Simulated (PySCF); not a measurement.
# [Dy(Cp)2]+: forces at shaken geometries

Aim: move all atoms of relaxed [Dy(Cp)2]+ at random and read energies and forces. The structure is generated, not taken from experiment.

Computed with PySCF 2.14.0. Level: PBE, Dy lcecp-1-SVP with ECP55, C def2-SVP, H def2-SVP; scalar-relativistic core potentials, no spin–orbit coupling.

2 further runs of the same task are left out: 2 for a known fault of the program.

## (1) The system as given

21 atoms, charge 1, spin multiplicity 1.

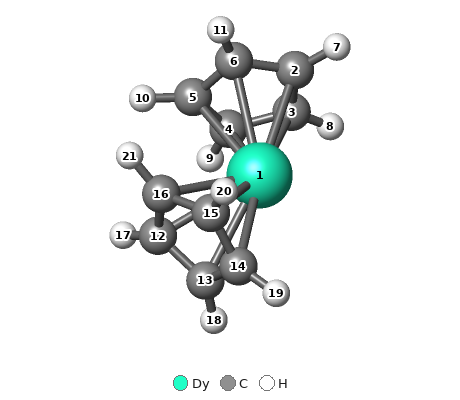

The structure; dysprosium teal, carbon grey, hydrogen white; atoms are numbered from 1 in the order of the file.

Coordinates:

```
Dy   -0.41581    0.57231    0.00029
C     0.13211    1.02788    2.52144
C    -1.02308    0.18859    2.51981
C    -0.64396   -1.08451    1.98764
C     0.74809   -1.03292    1.66840
C     1.22673    0.27462    1.99029
H     0.18324    2.05551    2.91071
H    -2.01694    0.45699    2.90759
H    -1.29287   -1.96726    1.89701
H     1.35343   -1.86536    1.28663
H     2.26696    0.61910    1.90207
C     0.04359   -1.27499   -1.75330
C    -1.04609   -0.52204   -2.28729
C    -0.56736    0.78601   -2.61048
C     0.82400    0.83666   -2.28464
C     1.20237   -0.43308   -1.75166
H     0.01299   -2.33124   -1.45318
H    -2.06539   -0.89755   -2.46078
H    -1.15026    1.58922   -3.08473
H     1.49643    1.69026   -2.45572
H     2.21583   -0.73079   -1.45005
```

Formal oxidation states: Dy +3. Ligands: Cp is cyclopentadienyl. Each metal's 9 4f electrons lie in its core potential, so multiplicities, spins and levels count the valence alone. An earlier session relaxed this geometry at PBE, Dy lcecp-1-SVP with ECP55, C def2-SVP, H def2-SVP (singlet, point group Cs).

Its energy there is -423.234437 Eh.

## (2) Atoms moved at random, σ = 0.1 Å

run.py (the lines that set the calculation)

```python
mol = gto.M(atom='''
Dy    -0.29804     0.68391     0.03570
C      0.23013     1.04462     2.40288
C     -1.09841     0.09373     2.34116
C     -0.69451    -1.16923     2.17511
C      0.78907    -1.08710     1.61004
C      1.18402     0.18833     1.99219
H      0.28704     2.08729     2.87922
H     -1.85411     0.47430     2.84474
H     -1.34419    -1.79638     1.87964
H      1.34843    -1.89543     1.15711
H      2.16890     0.45928     1.87530
C      0.00441    -1.25452    -1.69213
C     -1.04523    -0.61437    -2.16371
C     -0.52600     0.66830    -2.58725
C      0.90237     0.91527    -2.29771
C      1.20919    -0.42837    -1.73519
H     -0.04213    -2.30872    -1.50135
H     -2.08895    -0.82014    -2.38219
H     -1.35294     1.59122    -3.06000
H      1.43759     1.73654    -2.41924
H      2.26734    -0.61110    -1.35429''',
    basis={'Dy': 'lcecp-1-SVP', 'C': 'def2-SVP', 'H': 'def2-SVP'},
    ecp={'Dy': 'lcecp-1-SVP'},
    charge=1, spin=0)
mf = dft.RKS(mol, xc='PBE')
mf.grids.atom_grid = (50, 194)  # f atoms: unpruned, at least (60, 302)
mf = mf.density_fit()  # fitting sets: Dy AutoAux, C def2-universal-JKFIT, H def2-universal-JKFIT
mf.conv_tol = 1e-08; mf.max_cycle = 55
mf.kernel(dm0)  # dm0: the density of the relaxed state
```

Command:

```console
$ OMP_NUM_THREADS=4 python run.py
```

The log of the run:

```text
init E= -422.959078110478
  HOMO = -0.422075804341995  LUMO = -0.305044161604174  gap/eV = 3.18459
cycle= 1 E= -423.004885498329  delta_E= -0.0458  |g|= 0.453  |ddm|= 1.69
  HOMO = -0.312318833309186  LUMO = -0.237275408021713  gap/eV = 2.04204
cycle= 2 E= -422.837374267387  delta_E= 0.168  |g|= 0.883  |ddm|= 1.91
  HOMO = -0.349829314166174  LUMO = -0.250734096515736  gap/eV = 2.69652
cycle= 3 E= -423.056625686473  delta_E= -0.219  |g|= 0.146  |ddm|= 1.32
  HOMO = -0.355568493517142  LUMO = -0.253988490630749  gap/eV = 2.76413
cycle= 4 E= -423.061771760168  delta_E= -0.00515  |g|= 0.0501  |ddm|= 0.279
  HOMO = -0.355011645599328  LUMO = -0.254972261502026  gap/eV = 2.72221
cycle= 5 E= -423.062386253491  delta_E= -0.000614  |g|= 0.0191  |ddm|= 0.0963
  HOMO = -0.354485369004051  LUMO = -0.253729114201674  gap/eV = 2.74172
cycle= 6 E= -423.062475278847  delta_E= -8.9e-05  |g|= 0.00758  |ddm|= 0.0355
  HOMO = -0.354594606427353  LUMO = -0.254058458561909  gap/eV = 2.73573
cycle= 7 E= -423.062490812124  delta_E= -1.55e-05  |g|= 0.00301  |ddm|= 0.0145
  HOMO = -0.35464950570131  LUMO = -0.254104620044772  gap/eV = 2.73597
cycle= 8 E= -423.062493245053  delta_E= -2.43e-06  |g|= 0.000681  |ddm|= 0.0052
  HOMO = -0.354652221236083  LUMO = -0.254109708079417  gap/eV = 2.73590
cycle= 9 E= -423.062493362788  delta_E= -1.18e-07  |g|= 0.000288  |ddm|= 0.00136
  HOMO = -0.35463931917325  LUMO = -0.254098216160734  gap/eV = 2.73586
cycle= 10 E= -423.062493386009  delta_E= -2.32e-08  |g|= 5.77e-05  |ddm|= 0.000477
  HOMO = -0.354639885601943  LUMO = -0.254097651115557  gap/eV = 2.73589
cycle= 11 E= -423.062493386582  delta_E= -5.73e-10  |g|= 3.55e-05  |ddm|= 0.000127
  HOMO = -0.354640523314012  LUMO = -0.2541005302387  gap/eV = 2.73583
Extra cycle  E= -423.062493384861  delta_E= 1.72e-09  |g|= 8.52e-05  |ddm|= 0.000179
converged SCF energy = -423.062493384861
```

It took 28 s on 4 threads of Arm Neoverse N1, shared host.

It gives: E = -423.062493 Eh (+4.679 eV from the relaxed state), HOMO -9.65 eV, LUMO -6.91 eV, Mulliken charge on Dy1 +0.81 e, largest force component 8.067 eV/Å. 

```
atom      Fx      Fy  Fz (eV/Å)
 Dy1  -0.285  -0.790     -0.965
  C2  -4.723   0.558      1.506
  C3   5.999   3.635      0.623
  C4   8.067   3.425     -2.240
  C5  -4.180  -0.758      1.690
  C6   1.608  -1.069     -0.370
  H7  -0.041  -1.363     -0.647
  H8  -4.831   1.782      2.323
  H9  -5.123  -6.276     -1.716
 H10   0.399  -0.372      0.060
 H11   3.094   0.949     -0.290
 C12   4.724  -2.302      1.605
 C13  -2.214   4.869     -2.601
 C14  -2.381   4.990     -1.379
 C15  -6.024  -7.993      1.152
 C16   1.403   1.487      0.395
 H17   0.438  -0.994      0.694
 H18  -0.302  -0.736      0.156
 H19   2.561  -2.690      1.265
 H20   2.994   4.185     -0.835
 H21  -1.181  -0.537     -0.425
```

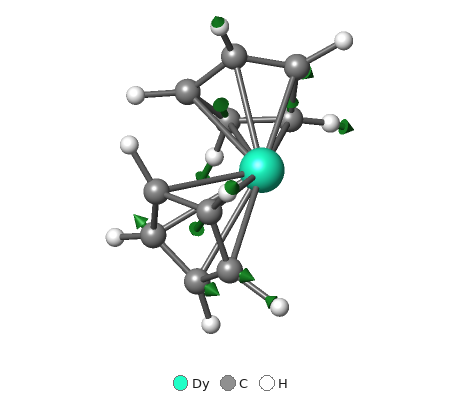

Forces as arrows, the longest for the largest force.

## (3) Atoms moved at random, σ = 0.03 Å

run.py (the lines that set the calculation)

```python
mol = gto.M(atom='''
Dy    -0.43849     0.52956    -0.01919
C      0.13609     1.00846     2.47685
C     -0.97976     0.15120     2.50923
C     -0.65124    -1.05503     2.00254
C      0.75876    -0.99659     1.70370
C      1.20978     0.26640     2.02909
H      0.21127     2.05600     2.87308
H     -2.01076     0.41252     2.90138
H     -1.27010    -1.93062     1.89297
H      1.36709    -1.87887     1.28860
H      2.26895     0.62162     1.90338
C      0.05818    -1.28092    -1.71470
C     -1.06039    -0.54029    -2.29977
C     -0.57004     0.76538    -2.59389
C      0.79022     0.82760    -2.25602
C      1.21796    -0.41631    -1.74657
H      0.02486    -2.31022    -1.48576
H     -2.07027    -0.87489    -2.46081
H     -1.21979     1.62965    -3.02351
H      1.50770     1.70873    -2.49686
H      2.20400    -0.73596    -1.48372''',
    basis={'Dy': 'lcecp-1-SVP', 'C': 'def2-SVP', 'H': 'def2-SVP'},
    ecp={'Dy': 'lcecp-1-SVP'},
    charge=1, spin=0)
mf = dft.RKS(mol, xc='PBE')
mf.grids.atom_grid = (50, 194)  # f atoms: unpruned, at least (60, 302)
mf = mf.density_fit()  # fitting sets: Dy AutoAux, C def2-universal-JKFIT, H def2-universal-JKFIT
mf.conv_tol = 1e-08; mf.max_cycle = 55
mf.kernel(dm0)  # dm0: the density of the relaxed state
```

Command:

```console
$ OMP_NUM_THREADS=4 python run.py
```

The log of the run:

```text
init E= -423.230356668284
  HOMO = -0.382153788646316  LUMO = -0.264910886305961  gap/eV = 3.19034
cycle= 1 E= -423.20593829849  delta_E= 0.0244  |g|= 0.115  |ddm|= 0.604
  HOMO = -0.36912240161557  LUMO = -0.250669636715097  gap/eV = 3.22326
cycle= 2 E= -423.196490779562  delta_E= 0.00945  |g|= 0.217  |ddm|= 0.551
  HOMO = -0.368575458770023  LUMO = -0.252708493358829  gap/eV = 3.15290
cycle= 3 E= -423.209476696204  delta_E= -0.013  |g|= 0.0413  |ddm|= 0.371
  HOMO = -0.369607603235421  LUMO = -0.252637532652902  gap/eV = 3.18292
cycle= 4 E= -423.209859755923  delta_E= -0.000383  |g|= 0.0155  |ddm|= 0.0759
  HOMO = -0.369615133616881  LUMO = -0.252577681883766  gap/eV = 3.18475
cycle= 5 E= -423.209924063765  delta_E= -6.43e-05  |g|= 0.00227  |ddm|= 0.0249
  HOMO = -0.369629275090132  LUMO = -0.252674769998364  gap/eV = 3.18249
cycle= 6 E= -423.209925231018  delta_E= -1.17e-06  |g|= 0.0012  |ddm|= 0.00619
  HOMO = -0.369655585248258  LUMO = -0.252661022855486  gap/eV = 3.18358
cycle= 7 E= -423.209925608293  delta_E= -3.77e-07  |g|= 0.000225  |ddm|= 0.00194
  HOMO = -0.369649628961233  LUMO = -0.252654550267998  gap/eV = 3.18360
cycle= 8 E= -423.209925620356  delta_E= -1.21e-08  |g|= 8.3e-05  |ddm|= 0.0006
  HOMO = -0.369649026974275  LUMO = -0.252657976456455  gap/eV = 3.18349
cycle= 9 E= -423.209925621937  delta_E= -1.58e-09  |g|= 3.47e-05  |ddm|= 0.000175
  HOMO = -0.369650906633648  LUMO = -0.252654977785711  gap/eV = 3.18362
Extra cycle  E= -423.209925620511  delta_E= 1.43e-09  |g|= 7.83e-05  |ddm|= 0.000161
converged SCF energy = -423.209925620511
```

Run time: 26 s. Hardware: 4 threads of Arm Neoverse N1, shared host.

It gives: E = -423.209926 Eh (+0.667 eV from the relaxed state), HOMO -10.06 eV, LUMO -6.88 eV, Mulliken charge on Dy1 +0.79 e, largest force component 3.403 eV/Å. 

```
atom      Fx      Fy  Fz (eV/Å)
 Dy1   0.066   0.209      0.697
  C2  -0.556   2.603      1.334
  C3  -3.403   2.859      1.621
  C4   1.732  -2.497     -1.148
  C5   0.206  -3.392     -1.365
  C6   3.074   0.762     -0.889
  H7  -0.236  -0.666     -0.229
  H8   0.917  -0.065     -0.316
  H9  -0.476  -0.606      0.018
 H10  -0.691   1.197      0.619
 H11  -0.719  -0.196      0.180
 C12  -0.599   1.979     -1.333
 C13   1.801   0.003      0.769
 C14  -2.163   1.308     -0.894
 C15   2.353   1.986     -0.739
 C16  -1.627  -0.815     -0.055
 H17   0.087  -1.625      0.518
 H18  -0.755  -0.434     -0.111
 H19   1.100  -1.299      0.525
 H20  -1.146  -1.198      0.495
 H21   1.034  -0.113      0.302
```

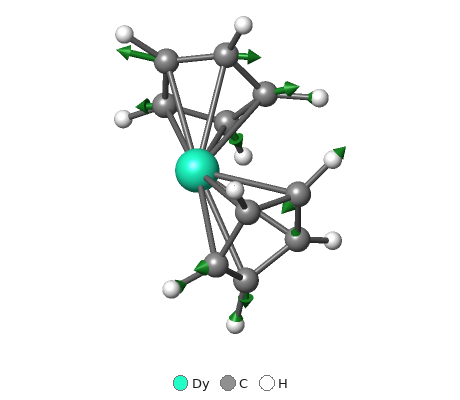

Forces as arrows, the longest for the largest force.

## (4) Atoms moved at random, σ = 0.15 Å

run.py (the lines that set the calculation)

```python
mol = gto.M(atom='''
Dy    -0.52286     0.50754    -0.11951
C      0.09199     1.10172     2.68533
C     -0.92584     0.19793     2.72729
C     -0.53435    -0.96567     2.14436
C      0.82816    -1.24594     1.63124
C      1.09901     0.47347     2.07564
H     -0.14128     2.08427     2.96397
H     -2.02810     0.62157     2.88108
H     -1.17201    -1.80553     1.78098
H      1.27926    -1.83664     1.47251
H      2.48393     0.60611     1.76789
C      0.18691    -1.50239    -1.93653
C     -1.19100    -0.54385    -2.35475
C     -0.50844     0.65719    -2.77487
C      0.76436     0.96855    -2.58171
C      1.21858    -0.30885    -1.37143
H     -0.13385    -2.58960    -1.34150
H     -1.88205    -0.67145    -2.53173
H     -1.17367     1.49885    -2.92321
H      1.53704     1.51465    -2.73712
H      2.20820    -0.80450    -1.45790''',
    basis={'Dy': 'lcecp-1-SVP', 'C': 'def2-SVP', 'H': 'def2-SVP'},
    ecp={'Dy': 'lcecp-1-SVP'},
    charge=1, spin=0)
mf = dft.RKS(mol, xc='PBE')
mf.grids.atom_grid = (50, 194)  # f atoms: unpruned, at least (60, 302)
mf = mf.density_fit()  # fitting sets: Dy AutoAux, C def2-universal-JKFIT, H def2-universal-JKFIT
mf.conv_tol = 1e-08; mf.max_cycle = 55
mf.kernel(dm0)  # dm0: the density of the relaxed state
```

Command:

```console
$ OMP_NUM_THREADS=4 python run.py
```

The log of the run:

```text
init E= -421.791655102384
  HOMO = -0.557582536223206  LUMO = -0.525371581262981  gap/eV = 0.87650
cycle= 1 E= -421.709831302398  delta_E= 0.0818  |g|= 1.61  |ddm|= 3.48
  HOMO = -0.228790323737851  LUMO = -0.202959323929345  gap/eV = 0.70290
cycle= 2 E= -414.158594618081  delta_E= 7.55  |g|= 4.11  |ddm|= 8.86
  HOMO = -0.328819662524875  LUMO = -0.290071346476761  gap/eV = 1.05440
cycle= 3 E= -422.24859568875  delta_E= -8.09  |g|= 0.83  |ddm|= 8.38
  HOMO = -0.355216725253419  LUMO = -0.297163760306658  gap/eV = 1.57970
cycle= 4 E= -422.130309970696  delta_E= 0.118  |g|= 1.05  |ddm|= 2.52
  HOMO = -0.348605038466571  LUMO = -0.3019076376964  gap/eV = 1.27070
cycle= 5 E= -422.430162202149  delta_E= -0.3  |g|= 0.385  |ddm|= 1.63
  HOMO = -0.348619478709745  LUMO = -0.285865679400141  gap/eV = 1.70762
cycle= 6 E= -422.46746793904  delta_E= -0.0373  |g|= 0.154  |ddm|= 0.649
  HOMO = -0.34065136896263  LUMO = -0.291494059257939  gap/eV = 1.33764
cycle= 7 E= -422.471401442842  delta_E= -0.00393  |g|= 0.102  |ddm|= 0.285
  HOMO = -0.342687334571592  LUMO = -0.291220938536004  gap/eV = 1.40047
cycle= 8 E= -422.474371828897  delta_E= -0.00297  |g|= 0.0354  |ddm|= 0.16
  HOMO = -0.344444315618279  LUMO = -0.290446452787618  gap/eV = 1.46936
cycle= 9 E= -422.474702511922  delta_E= -0.000331  |g|= 0.0149  |ddm|= 0.0603
  HOMO = -0.343606663224298  LUMO = -0.290772991479296  gap/eV = 1.43768
cycle= 10 E= -422.474767404979  delta_E= -6.49e-05  |g|= 0.00426  |ddm|= 0.0218
  HOMO = -0.343549179540769  LUMO = -0.290582628695462  gap/eV = 1.44129
cycle= 11 E= -422.474772009554  delta_E= -4.6e-06  |g|= 0.00184  |ddm|= 0.00762
  HOMO = -0.34362472804618  LUMO = -0.290560148839059  gap/eV = 1.44396
cycle= 12 E= -422.47477283109  delta_E= -8.22e-07  |g|= 0.000842  |ddm|= 0.00302
  HOMO = -0.343607722360987  LUMO = -0.290591592827735  gap/eV = 1.44264
cycle= 13 E= -422.474773017752  delta_E= -1.87e-07  |g|= 0.000378  |ddm|= 0.00175
  HOMO = -0.343614588133654  LUMO = -0.29058992001565  gap/eV = 1.44287
cycle= 14 E= -422.474773058217  delta_E= -4.05e-08  |g|= 7.75e-05  |ddm|= 0.000508
  HOMO = -0.343611775967705  LUMO = -0.290589331840037  gap/eV = 1.44281
cycle= 15 E= -422.474773056449  delta_E= 1.77e-09  |g|= 0.000111  |ddm|= 0.000211
  HOMO = -0.343609934106112  LUMO = -0.290587534529164  gap/eV = 1.44281
cycle= 16 E= -422.474773059981  delta_E= -3.53e-09  |g|= 1.86e-05  |ddm|= 0.000136
  HOMO = -0.343611657726857  LUMO = -0.290590078177205  gap/eV = 1.44279
Extra cycle  E= -422.474773058965  delta_E= 1.02e-09  |g|= 5.92e-05  |ddm|= 0.000102
converged SCF energy = -422.474773058965
```

Wall time 35 s (4 threads of Arm Neoverse N1, shared host).

Read off: E = -422.474773 Eh (+20.672 eV from the relaxed state), HOMO -9.35 eV, LUMO -7.91 eV, Mulliken charge on Dy1 +0.89 e, largest force component 45.999 eV/Å. 

```
atom       Fx       Fy  Fz (eV/Å)
 Dy1    0.559   -0.396      2.257
  C2    0.281    0.854     -0.091
  C3   -5.505    1.017     -0.087
  C4    0.437   -6.968     -3.386
  C5  -23.773   34.614     10.411
  C6   10.296   -4.258     -4.488
  H7    0.559    2.150      0.662
  H8    1.886   -1.486      0.098
  H9   -0.923    0.183      1.152
 H10   20.235  -26.098     -7.405
 H11   -4.363    0.662      1.390
 C12   -4.248    2.871      3.295
 C13   45.999    5.531     10.865
 C14   -3.808    1.162     -0.022
 C15   -1.600   -7.903      5.834
 C16   -1.557   -2.876     -6.191
 H17    1.332    2.736     -1.667
 H18  -40.293   -8.222    -10.273
 H19   -0.835    0.687     -1.574
 H20    4.998    5.006     -1.437
 H21    0.323    0.730      0.657
```

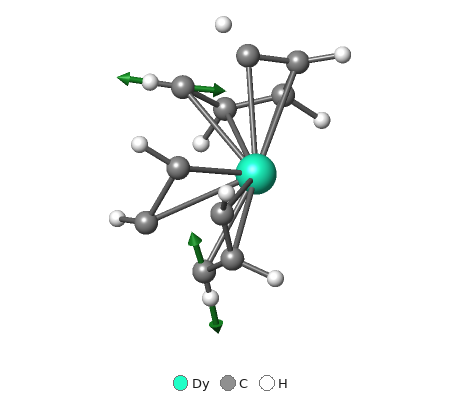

Forces as arrows, the longest for the largest force.

## (5) The displacements side by side

| σ (Å) | energy rise (eV) | harmonic estimate −½ F·u (eV) | largest force component (eV/Å) |
| --- | --- | --- | --- |
| 0.1 | 4.679 | 4.341 | 8.07 |
| 0.03 | 0.667 | 0.676 | 3.40 |
| 0.15 | 20.672 | 22.538 | 46.00 |

Every displacement raises the energy. For a harmonic well the rise equals −½ F·u; the two differ by at most 9 % here (a move with σ = 0.15 Å), from anharmonicity, the grid and the small forces left at the relaxed point. The bases are small and lack diffuse functions. Spin–orbit coupling is left out.
